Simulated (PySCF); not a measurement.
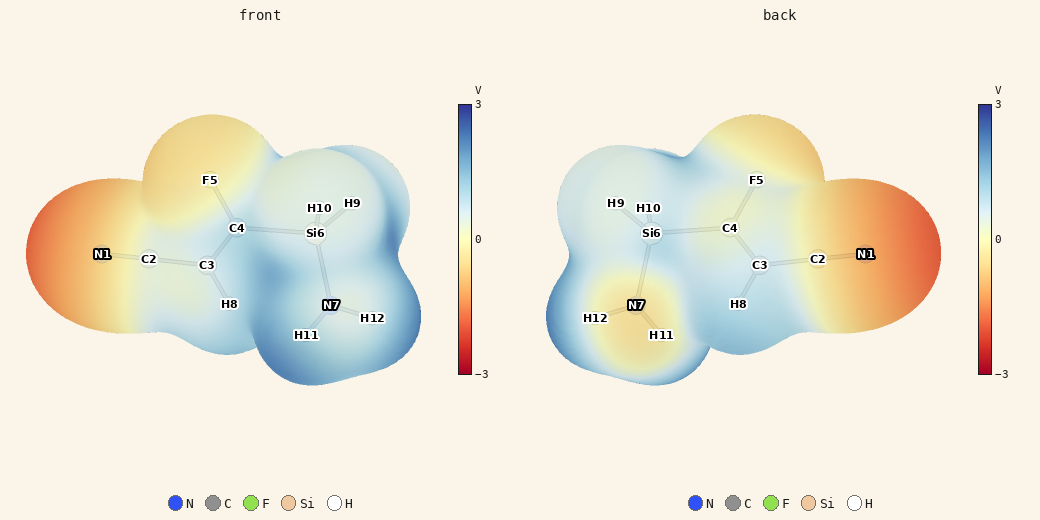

C$_{3}$H$_{5}$FN$_{2}$Si. The electrostatic potential painted on the density surface at 0.002 e/bohr³, seen from the front and from behind; red is negative and blue positive.

Geometry: GFN2-xTB.

Method: CAM-B3LYP/def2-SVPD, SCF density, gas phase (PySCF).

The calculation's input:

```
{"job": {"kind": "uv", "xc": "CAM-B3LYP", "basis": "def2-SVPD", "nstates": 8, "ntriplets": 3}, "charge": 0, "multiplicity": 1}
N      3.729270     1.263785    -0.216665
C      2.677097     0.813082    -0.294621
C      1.385296     0.267980    -0.401747
C      0.474392     0.274591     0.576554
F      0.796677     0.826582     1.764046
Si    -1.276480    -0.459330     0.505904
N     -1.611621    -0.562451    -1.177687
H      1.125497    -0.180097    -1.348792
H     -1.258326    -1.832183     1.002730
H     -2.115478     0.417423     1.329027
H     -1.504806     0.253654    -1.760138
H     -2.420319    -1.083722    -1.475086
```

Command:

```sh
OMP_NUM_THREADS=1 python probes_run.py task.json out
```

Q: Describe the electrostatic potential map.

A: The most negative region (about −1.9 V, or −44 kcal/mol for a unit charge) lies over N1, the most positive (about +2.2 V, or +51 kcal/mol for a unit charge) over Si6, H11 and H12. N1 is a likely acceptor of a hydrogen bond.

Q: What dipole moment does the calculation give?

A: Its dipole moment is 6.13 D.

Timing: the TDDFT CAM-B3LYP/def2-SVPD run behind this (12 atoms in its input) took 63 s (wall time) on one thread of Arm Neoverse N1, with a peak memory of 0.82 GiB. The host was shared with other jobs, which can slow a run.
